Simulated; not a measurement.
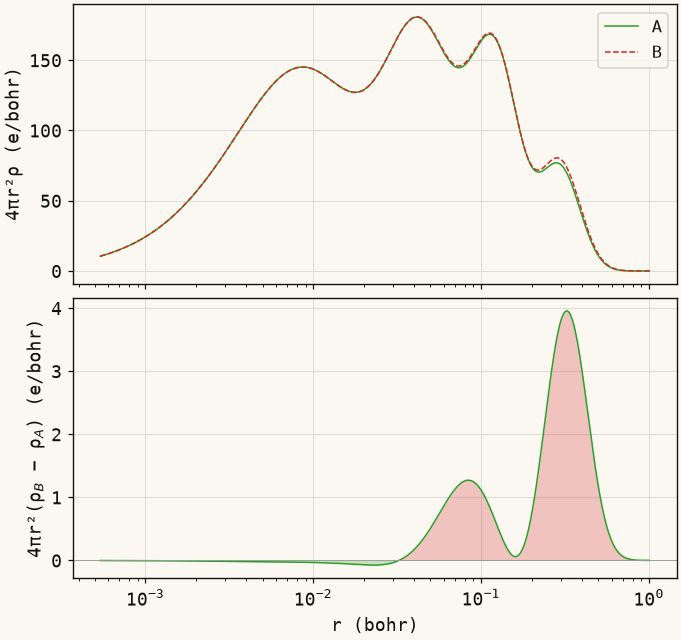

Two charge states of neptunium were computed: Np⁴⁸⁺ in [Kr] 4d9 (4d3/2: 4, 4d5/2: 5); Np⁴⁹⁺ in [Kr] 4d8 (4d3/2: 4, 4d5/2: 4). Method: Dirac Kohn-Sham, PBE, spin-unpolarised, spherical densities, finite nucleus; computed with the in-house radial solver.

The plot shows both radial densities and the radial density of run B less that of run A; on the logarithmic r axis, areas aren't charges.

Which run is A and which is B? Where does the charge move?

Answer. A is Np⁴⁹⁺ in [Kr] 4d8 (4d3/2: 4, 4d5/2: 4); B is Np⁴⁸⁺ in [Kr] 4d9 (4d3/2: 4, 4d5/2: 5). B holds 1.0 electrons more than A where the difference is positive (most at r = 0.33 bohr) and hardly less anywhere, a net change of +1. The energy of B less that of A is −2750 eV.

Of two timed runs behind this, the shorter took 0.12 s of wall time and the longer 0.14 s, on one thread (processor not recorded).
